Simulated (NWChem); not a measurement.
**GW calculation of CH6NPSi**

CH6NPSi, SMILES C1NP[SiH2]1, computed with G0W0 (N12)/pcseg-1, RKS (NWChem 7.3.0).

The geometry comes from this level: PBE0-D4/def2-TZVP.

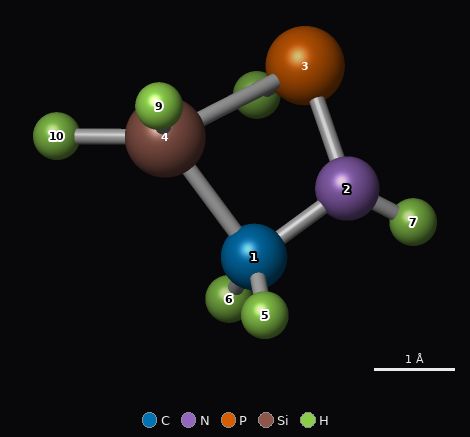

Fig. 1: The input geometry (ball-and-stick view, seen at a tilt; atoms are numbered from 1 in the order of the input).

Input:
```
start geom
memory 2200 mb

geometry units angstroms noautoz
  C       -0.518900       0.753700      -0.280300
  N        0.388700       0.867200       0.865200
  P        0.973900      -0.716000       1.275900
  Si       0.382300      -0.797300      -0.907400
  H       -0.525900       1.647300      -0.910700
  H       -1.554200       0.512400       0.003600
  H        0.126500       1.500500       1.609100
  H       -0.253100      -1.393600       1.631500
  H        1.493100      -0.499900      -1.848100
  H       -0.429200      -1.925500      -1.435800
end

basis spherical bse
  * library pcseg-1
end

basis "ri basis" spherical bse
  * library def2-universal-JKFIT
end

dft
  xc n12
  grid medium
  direct
  mulliken
  print low
end

gw
  method cdgw
  states alpha occ 5 vir 2
end

task dft gw
```

Launched with:
```bash
nwchem geom.nw > geom.out
```

The program's output:
```
Northwest Computational Chemistry Package (NWChem) 7.3.0
             --------------------------------------------------------

           Job information
           ---------------

    nwchem branch   = 7.3.0
    use scalapack   = T
    input           = geom.nw
    prefix          = geom.
    data base       = ./geom.db
    status          = startup
    nproc           =        1

           Memory information
           ------------------

    heap     =     72089596 doubles =      550.0 Mbytes
    stack    =     72089601 doubles =      550.0 Mbytes
    global   =    144179200 doubles =     1100.0 Mbytes (distinct from heap & stack)
    total    =    288358397 doubles =     2200.0 Mbytes
    verify   = yes
    hardfail = no

           Directory information
           ---------------------

  0 permanent = .
  0 scratch   = .

                                NWChem Input Module
                                -------------------

 Scaling coordinates for geometry "geometry" by  1.889725989
 (inverse scale =  0.529177249)

 C1  symmetry detected

                             Geometry "geometry" -> ""
                             -------------------------

 Output coordinates in angstroms (scale by  1.889725989 to convert to a.u.)

  No.       Tag          Charge          X              Y              Z
 ---- ---------------- ---------- -------------- -------------- --------------
    1 C                    6.0000     1.21503610    -0.71926809    -0.20622241
    2 N                    7.0000     1.07197517     0.65355211     0.28742578
    3 P                   15.0000    -0.55344219     1.18967576    -0.00963582
    4 Si                  14.0000    -0.63016860    -1.07068241     0.08143094
    5 H                    1.0000     1.95326260    -1.30037579     0.35351824
    6 H                    1.0000     1.45810629    -0.77611775    -1.27783614
    7 H                    1.0000     1.83707986     1.29349756     0.11923073
    8 H                    1.0000    -0.61686277     1.13163599    -1.45314936
    9 H                    1.0000    -0.92852755    -1.61335250     1.43188679
   10 H                    1.0000    -1.37310793    -1.85012634    -0.94379214

      Atomic Mass
      -----------

      C                 12.000000
      N                 14.003070
      P                 30.973760
      Si                27.976930
      H                  1.007825

 Effective nuclear repulsion energy (a.u.)     222.3692168190

            Nuclear Dipole moment (a.u.)
            ----------------------------
        X                 Y               Z
 ---------------- ---------------- ----------------
     0.0000000000    -0.0000000000     0.0000000000

            XYZ format geometry
            -------------------
    10
 geometry
 C                     1.21503610    -0.71926809    -0.20622241
 N                     1.07197517     0.65355211     0.28742578
 P                    -0.55344219     1.18967576    -0.00963582
 Si                   -0.63016860    -1.07068241     0.08143094
 H                     1.95326260    -1.30037579     0.35351824
 H                     1.45810629    -0.77611775    -1.27783614
 H                     1.83707986     1.29349756     0.11923073
 H                    -0.61686277     1.13163599    -1.45314936
 H                    -0.92852755    -1.61335250     1.43188679
 H                    -1.37310793    -1.85012634    -0.94379214

 ==============================================================================
                                internuclear distances
 ------------------------------------------------------------------------------
       center one      |      center two      | atomic units |  angstroms
 ------------------------------------------------------------------------------
    2 N                |   1 C                |     2.77010  |     1.46588
    3 P                |   2 N                |     3.28272  |     1.73714
    4 Si               |   1 C                |     3.59099  |     1.90027
    4 Si               |   3 P                |     4.27738  |     2.26349
    5 H                |   1 C                |     2.06662  |     1.09361
    6 H                |   1 C                |     2.07927  |     1.10030
    7 H                |   2 N                |     1.91153  |     1.01154
    8 H                |   3 P                |     2.73268  |     1.44607
    9 H                |   4 Si               |     2.80752  |     1.48568
   10 H                |   4 Si               |     2.80964  |     1.48680
 ------------------------------------------------------------------------------
                         number of included internuclear distances:         10
 ==============================================================================

 ==============================================================================
                                 internuclear angles
 ------------------------------------------------------------------------------
        center 1       |       center 2       |       center 3       |  degrees
 ------------------------------------------------------------------------------
    2 N                |   1 C                |   4 Si               |    91.57
    2 N                |   1 C                |   5 H                |   113.03
    2 N                |   1 C                |   6 H                |   113.45
    4 Si               |   1 C                |   5 H                |   118.67
    4 Si               |   1 C                |   6 H                |   110.63
    5 H                |   1 C                |   6 H                |   108.78
    1 C                |   2 N                |   3 P                |   108.83
    1 C                |   2 N                |   7 H                |   117.56
    3 P                |   2 N                |   7 H                |   118.95
    2 N                |   3 P                |   4 Si               |    73.54
    2 N                |   3 P                |   8 H                |   101.50
    4 Si               |   3 P                |   8 H                |    89.92
    1 C                |   4 Si               |   3 P                |    77.07
    1 C                |   4 Si               |   9 H                |   113.59
    1 C                |   4 Si               |  10 H                |   118.54
    3 P                |   4 Si               |   9 H                |   114.09
    3 P                |   4 Si               |  10 H                |   120.84
    9 H                |   4 Si               |  10 H                |   109.57
 ------------------------------------------------------------------------------
                            number of included internuclear angles:         18
 ==============================================================================

 Summary of "ao basis" -> "" (spherical)
 ------------------------------------------------------------------------------
       Tag                 Description            Shells   Functions and Types
 ---------------- ------------------------------  ------  ---------------------
 *                          pcseg-1                   on all atoms

 Summary of "ri basis" -> "" (spherical)
 ------------------------------------------------------------------------------
       Tag                 Description            Shells   Functions and Types
 ---------------- ------------------------------  ------  ---------------------
 *                    def2-universal-JKFIT            on all atoms

                                 NWChem GW Module
                                 ----------------

                                 NWChem DFT Module
                                 -----------------

                      Basis "ao basis" -> "ao basis" (spherical)
                      -----
  [basis functions not shown]

 Summary of "ao basis" -> "ao basis" (spherical)
 ------------------------------------------------------------------------------
       Tag                 Description            Shells   Functions and Types
 ---------------- ------------------------------  ------  ---------------------
 C                          pcseg-1                  6       14   3s2p1d
 N                          pcseg-1                  6       14   3s2p1d
 P                          pcseg-1                  8       18   4s3p1d
 Si                         pcseg-1                  8       18   4s3p1d
 H                          pcseg-1                  3        5   2s1p

  Caching 1-el integrals
   Time after variat. SCF:      0.5

     ---------------------------------------------
      Total Density - Mulliken Population Analysis
     ---------------------------------------------

    Atom       Charge   Shell Charges
 -----------   ------   -------------------------------------------------------
    1 C    6     6.31   2.00  0.79  0.47  2.00  1.02  0.04
    2 N    7     7.79   2.00  0.85  0.72  2.53  1.68  0.02
    3 P   15    14.86   2.00  2.00  1.13  0.63  5.99  2.31  0.68  0.11
    4 Si  14    13.50   2.00  2.00  0.95  0.35  5.99  1.82  0.28  0.11
    5 H    1     0.84   0.70  0.12  0.02
    6 H    1     0.84   0.70  0.12  0.02
    7 H    1     0.73   0.62  0.07  0.04
    8 H    1     0.98   0.68  0.28  0.01
    9 H    1     1.07   0.72  0.34  0.01
   10 H    1     1.07   0.72  0.35  0.01
   Time prior to 1st pass:      0.5

           Memory utilization after 1st SCF pass:
           Heap Space remaining (MW):       37.10            37102812
          Stack Space remaining (MW):       72.09            72088844

   convergence    iter        energy       DeltaE   RMS-Dens  Diis-err    time
 ---------------- ----- ----------------- --------- --------- ---------  ------
 d= 0,ls=0.0,diis     1   -727.1294792897 -9.49D+02  1.25D-02  4.26D-01     2.4
 d= 0,ls=0.0,diis     2   -727.1442021020 -1.47D-02  8.53D-03  2.16D-01     3.9
 d= 0,ls=0.0,diis     3   -727.1552561264 -1.11D-02  3.88D-03  1.68D-01     5.6
 d= 0,ls=0.0,diis     4   -727.1750104592 -1.98D-02  1.15D-03  8.13D-03     7.3
 d= 0,ls=0.0,diis     5   -727.1761606307 -1.15D-03  2.42D-04  3.49D-04     8.9
  Resetting Diis
 d= 0,ls=0.0,diis     6   -727.1762097758 -4.91D-05  7.36D-05  2.24D-05    10.6
 d= 0,ls=0.0,diis     7   -727.1762127523 -2.98D-06  5.40D-05  3.80D-06    12.3
 d= 0,ls=0.0,diis     8   -727.1762116923  1.06D-06  3.40D-05  1.08D-05    13.9
 d= 0,ls=0.0,diis     9   -727.1762133379 -1.65D-06  3.52D-06  1.05D-07    15.6
 d= 0,ls=0.0,diis    10   -727.1762133502 -1.23D-08  1.24D-06  1.42D-08    17.2

         Total DFT energy =     -727.176213350238
      One electron energy =    -1446.308417056970
           Coulomb energy =      555.587651492380
    Exchange-Corr. energy =      -58.824664604614
 Nuclear repulsion energy =      222.369216818966

 Numeric. integr. density =       48.000011430302

     Total iterative time =     16.7s

     ---------------------------------------------
      Total Density - Mulliken Population Analysis
     ---------------------------------------------

    Atom       Charge   Shell Charges
 -----------   ------   -------------------------------------------------------
    1 C    6     6.12   1.99  0.75  0.40  2.14  0.81  0.04
    2 N    7     7.50   1.99  0.83  0.71  2.54  1.41  0.02
    3 P   15    14.88   2.00  1.99  1.21  0.57  5.99  2.51  0.46  0.14
    4 Si  14    13.73   2.00  1.99  1.02  0.27  6.00  2.12  0.19  0.14
    5 H    1     0.90   0.77  0.11  0.02
    6 H    1     0.90   0.77  0.11  0.02
    7 H    1     0.84   0.74  0.07  0.04
    8 H    1     1.03   0.75  0.26  0.01
    9 H    1     1.04   0.76  0.27  0.01
   10 H    1     1.05   0.76  0.28  0.01

     -------------------------------------------
      Total Density - Lowdin Population Analysis
     -------------------------------------------

    Atom       Charge   Shell Charges
 -----------   ------   -------------------------------------------------------
    1 C    6     6.22   1.98  0.57  0.38  1.98  1.21  0.10
    2 N    7     7.37   1.99  0.70  0.50  2.40  1.71  0.06
    3 P   15    14.83   2.00  1.95  0.92  0.57  5.90  2.31  0.99  0.19
    4 Si  14    13.60   2.00  1.93  0.70  0.35  5.91  1.90  0.62  0.19
    5 H    1     0.94   0.67  0.22  0.05
    6 H    1     0.95   0.67  0.22  0.05
    7 H    1     0.89   0.62  0.17  0.10
    8 H    1     1.05   0.69  0.33  0.03
    9 H    1     1.08   0.69  0.37  0.02
   10 H    1     1.08   0.69  0.37  0.02

                             ***********************
                             ***        GW       ***
                             ***********************

                      Basis "ri basis" -> "ri basis" (spherical)
                      -----
  [basis functions not shown]

 Summary of "ri basis" -> "ri basis" (spherical)
 ------------------------------------------------------------------------------
       Tag                 Description            Shells   Functions and Types
 ---------------- ------------------------------  ------  ---------------------
 C                    def2-universal-JKFIT          25       75   10s8p5d1f1g
 N                    def2-universal-JKFIT          25       77   10s8p4d2f1g
 P                    def2-universal-JKFIT          38      128   13s11p9d4f1g
 Si                   def2-universal-JKFIT          38      128   13s11p9d4f1g
 H                    def2-universal-JKFIT           6       18   2s2p2d

                 Memory Information
                 ------------------
          Available GA per process is          1099.9 MBs
          Available stack per process is        550.0 MBs
          Available heap per process is         293.8 MBs

          Peak memory in Initialization
              Peak GA per process is                 11.6 MBs
              Peak stack per process is               0.1 MBs
              Peak heap per process is               12.1 MBs
              Memory not in MA per process            0.0 MBs

          Peak memory in CDGW Calculation
              Peak GA per process is                 15.9 MBs
              Peak stack per process is               4.1 MBs
              Peak heap per process is                3.0 MBs
              Memory not in MA per process            0.0 MBs

          Computing 2-center integrals
          Computing Inverse Cholesky factor
          Computing 3-center integrals
          Computing Vxc

 Grid_pts file          = ./geom.gridpts.0
 Record size in doubles =  12289        No. of grid_pts per rec  =   3070
 Max. records in memory =    116        Max. recs in file   = *********

          Computing Sigma_x
          Computing W(iw) on the imaginary grid
          Solving quasiparticle equations

                  Alpha Orbitals
          State     Energy (eV)     Error (eV)
          -----------------------------------
@GW        20        -11.298           0.006
@GW        21        -10.240           0.002
@GW        22         -9.920           0.002
@GW        23         -8.262           0.002
@GW        24         -7.543           0.002
@GW        25          2.022           0.002
@GW        26          2.435           0.002

     GW Timing Statistics
   ------------------------
   Init.   :          0.1s
     ERIs  :          1.0s
     Distr.:          0.0s
     Vxc   :          1.0s
   Vmo     :          0.0s
   iW      :          3.8s
   I_n     :          0.0s
   R_n     :          0.6s
   GW total:          6.5s

 Task  times  cpu:       23.7s     wall:       23.7s
 Total times  cpu:       23.7s     wall:       23.7s
```

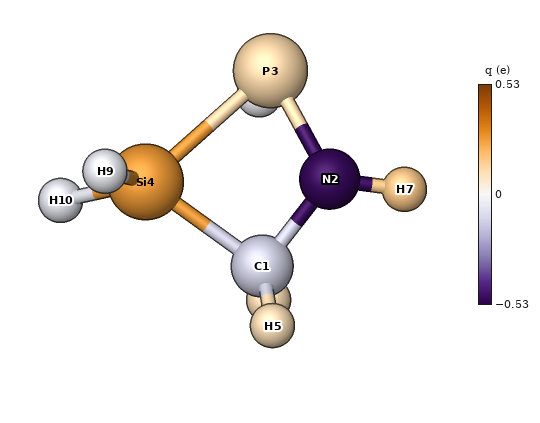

Fig. 2: Mulliken charges, as the colour of each atom (ball-and-stick view, seen at a tilt; atoms are numbered from 1 in the order of the input). By element: C −0.12, N −0.50, P +0.12, Si +0.27 and H −0.05 to +0.16 e.

Summary:

- outcome: converged
- total energy: −727.176213 hartree
- hardware: 1 thread of Intel Xeon (Sapphire Rapids), 16 GiB of memory available, shared host
- wall time: 24 s
- peak memory: 0.14 GiB
